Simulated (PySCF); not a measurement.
# C11H17OPS: what the fields show

```json
{"atom": "C", "x (Å)": "-3.3116", "y (Å)": "1.9189", "z (Å)": "0.5264"}
{"atom": "C", "x (Å)": "-3.0500", "y (Å)": "0.5167", "z (Å)": "0.0015"}
{"atom": "C", "x (Å)": "-1.9654", "y (Å)": "0.4301", "z (Å)": "-1.0721"}
{"atom": "O", "x (Å)": "-1.9350", "y (Å)": "-0.8231", "z (Å)": "-1.6850"}
{"atom": "C", "x (Å)": "-0.5591", "y (Å)": "0.8421", "z (Å)": "-0.5988"}
{"atom": "P", "x (Å)": "0.1385", "y (Å)": "-0.1037", "z (Å)": "0.8139"}
{"atom": "C", "x (Å)": "-0.3059", "y (Å)": "0.7817", "z (Å)": "2.3423"}
{"atom": "S", "x (Å)": "-0.3766", "y (Å)": "-2.0049", "z (Å)": "0.8734"}
{"atom": "C", "x (Å)": "1.9377", "y (Å)": "0.1623", "z (Å)": "0.6612"}
{"atom": "C", "x (Å)": "2.4720", "y (Å)": "1.4571", "z (Å)": "0.6357"}
{"atom": "C", "x (Å)": "3.8458", "y (Å)": "1.6415", "z (Å)": "0.5070"}
{"atom": "C", "x (Å)": "4.6902", "y (Å)": "0.5349", "z (Å)": "0.4034"}
{"atom": "C", "x (Å)": "4.1602", "y (Å)": "-0.7537", "z (Å)": "0.4268"}
{"atom": "C", "x (Å)": "2.7847", "y (Å)": "-0.9421", "z (Å)": "0.5550"}
{"atom": "H", "x (Å)": "-2.4328", "y (Å)": "2.3531", "z (Å)": "1.0292"}
{"atom": "H", "x (Å)": "-4.1352", "y (Å)": "1.9243", "z (Å)": "1.2558"}
{"atom": "H", "x (Å)": "-3.5907", "y (Å)": "2.6043", "z (Å)": "-0.2903"}
{"atom": "H", "x (Å)": "-2.7978", "y (Å)": "-0.1789", "z (Å)": "0.8212"}
{"atom": "H", "x (Å)": "-3.9649", "y (Å)": "0.1103", "z (Å)": "-0.4577"}
{"atom": "H", "x (Å)": "-2.2311", "y (Å)": "1.1492", "z (Å)": "-1.8689"}
{"atom": "H", "x (Å)": "-1.6066", "y (Å)": "-1.4593", "z (Å)": "-1.0241"}
{"atom": "H", "x (Å)": "-0.5105", "y (Å)": "1.9131", "z (Å)": "-0.3418"}
{"atom": "H", "x (Å)": "0.1354", "y (Å)": "0.6694", "z (Å)": "-1.4350"}
{"atom": "H", "x (Å)": "-1.3916", "y (Å)": "0.7207", "z (Å)": "2.4929"}
{"atom": "H", "x (Å)": "0.0100", "y (Å)": "1.8346", "z (Å)": "2.3093"}
{"atom": "H", "x (Å)": "0.1982", "y (Å)": "0.2685", "z (Å)": "3.1728"}
{"atom": "H", "x (Å)": "1.8201", "y (Å)": "2.3317", "z (Å)": "0.7135"}
{"atom": "H", "x (Å)": "4.2601", "y (Å)": "2.6522", "z (Å)": "0.4872"}
{"atom": "H", "x (Å)": "5.7682", "y (Å)": "0.6810", "z (Å)": "0.3024"}
{"atom": "H", "x (Å)": "4.8207", "y (Å)": "-1.6199", "z (Å)": "0.3440"}
{"atom": "H", "x (Å)": "2.3438", "y (Å)": "-1.9434", "z (Å)": "0.5735"}
```

Geometry: PBE0-D3(BJ)/def2-SVP.

Method: PBE0/pcSseg-1, SCF density, gas phase, non-relativistic (PySCF).

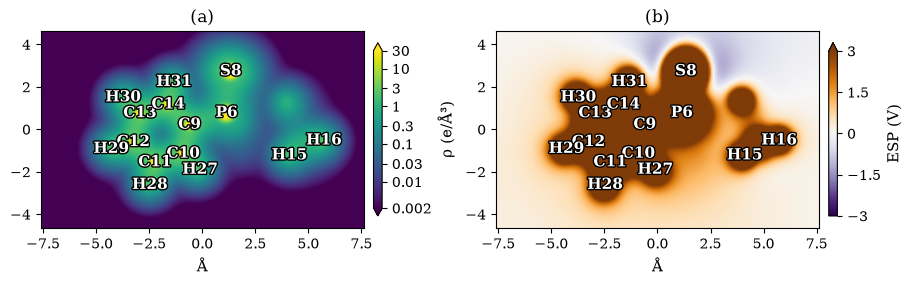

Figure 1. (a) electron density; (b) electrostatic potential on the plane of atoms C9, C14 and H31.

Read the bonding off the picture.

- The section cuts through P, S, C and H sites.
- C–C (1.39 Å): ρ at the midpoint is about 2.1 e/Å³.
- C–P (1.83 Å): ρ is about 1.2 e/Å³ halfway.
- P–S (1.97 Å): ρ is about 1.1 e/Å³ halfway.
- C–H (1.09 Å): ρ is about 2 e/Å³ halfway.
- In this plane, outside the dense part of the molecule, the potential is most negative (−1.2 V) near S8.

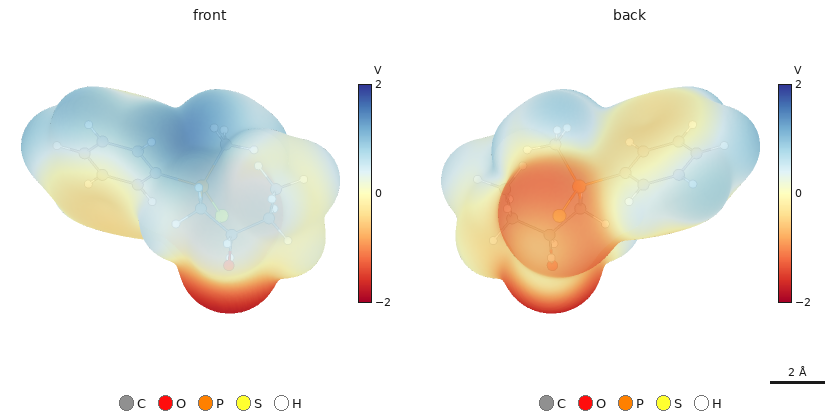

Figure 2. The electrostatic potential painted on the density surface at 0.001 e/bohr³, seen from the front and from behind; the colour scale runs from red (negative) to blue (positive).

Where is the surface potential most negative and most positive?

The most negative region (about −1.7 V, or −39 kcal/mol for a unit charge) lies over O4, the most positive (about +1.4 V, or +32 kcal/mol for a unit charge) over H22, H25 and H27. O4 is a likely acceptor of a hydrogen bond.

Cost: the PBE0/pcSseg-1 NMR shielding run behind this (31 atoms in its input) took 4.7 min of wall time on one thread of Intel Xeon Platinum 8259CL, with a peak memory of 2.1 GiB. The host was shared with other jobs, which can slow a run.
